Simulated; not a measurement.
**H₂SO (triplet): inputs that go wrong at distance O1–H3 along a hydrogen transfer = 1.576 Å**

2 inputs are run for H₂SO (triplet) as typed; the log has to tell whether the result can be used and what must change.

Program: an electronic-structure code, Gaussian basis. Level of theory: the settings change from run to run. These are calculated values, not measurements.

5 further runs of the same task are left out: 5 that didn't finish.

## 1. The system

The geometry derives from fragments relaxed apart (PBE0/def2-TZVP) and kept rigid, so it is no stationary point. A hydrogen atom is moved between rigid fragments.

4 atoms, charge 0, spin multiplicity 3.

Atoms are counted from 1 here; the program's logs count them from 0.

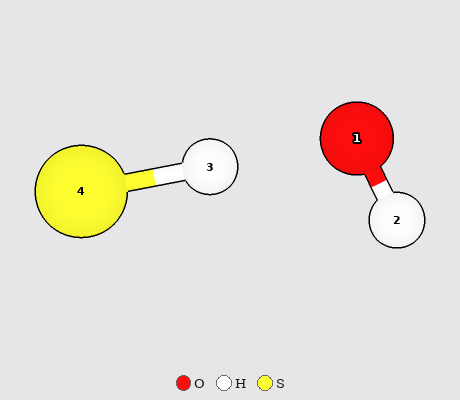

The structure; oxygen red, hydrogen white, sulfur yellow; atoms are numbered from 1 in the order of the file.

Coordinates:

```xyz
4
charge 0, multiplicity 3
O    -1.0707   -0.2316    0.0000
H    -1.3200    0.6949    0.0000
H     0.5053   -0.2316    0.0000
S     1.8853   -0.2316    0.0000
```

## 2. Input 1

Input file in.yaml:

```yaml
crystal:
  periodic: [false, false, false]
  atoms:
    - {symbol: O, position_ang: [-1.070673, -0.231644, 0.000000]}
    - {symbol: H, position_ang: [-1.319982, 0.694932, 0.000000]}
    - {symbol: H, position_ang: [0.505327, -0.231644, 0.000000]}
    - {symbol: S, position_ang: [1.885327, -0.231644, 0.000000]}
basis:
  gaussian: {orbitals: "6-31++G**"}
magnetization: {spin_polarized: false, initial_magnetization: 2}
correlation: {method: sc_nevpt2, electrons: outside_noble_gas}
```

Run with:

```sh
$ dft run in.yaml --threads 1 --pin off --events-out ev --progress --plain --max-ram 2393MiB
```

Output:

```text
Error: this correlation method needs an active space: name one as the reference
```

Run time: 0.03 s. Hardware: 1 thread of Intel Xeon Platinum 8488C, shared host.

Diagnosis: The run was refused. This method needs an active space and has none. Cure: add an active_space block.

## 3. Input 2

Input file in.yaml:

```yaml
crystal:
  periodic: [false, false, false]
  atoms:
    - {symbol: O, position_ang: [-1.070673, -0.231644, 0.000000]}
    - {symbol: H, position_ang: [-1.319982, 0.694932, 0.000000]}
    - {symbol: H, position_ang: [0.505327, -0.231644, 0.000000]}
    - {symbol: S, position_ang: [1.885327, -0.231644, 0.000000]}
basis:
  gaussian: {orbitals: cc-pVDZ}
magnetization: {spin_polarized: false, initial_magnetization: 2}
correlation: {method: fic_mrcisd_q, electrons: valence, active_space: {window: {electrons: 4, orbitals: 4}, states: [{multiplicity: 3, weights: [1, 1]}], root: 2}}
```

Launched as before.

Output:

```text
Error: the active space averages no state 2, counted from zero
```

Run time: 0.03 s. Hardware: 1 thread of Intel Xeon Platinum 8488C, shared host.

**Diagnosis.** The run was refused. The root asked for lies beyond the states averaged. Cure: average more states or name a lower root.

## 4. Summary

```tsv
input	level	ended	cause	time
1	'sc_nevpt2'/6-31++G**	refused	this method needs an active space and has none	0.03 s
2	MRCISD+Q(4,4)/cc-pVDZ	refused	the root asked for lies beyond the states averaged	0.03 s
```

2 refused.
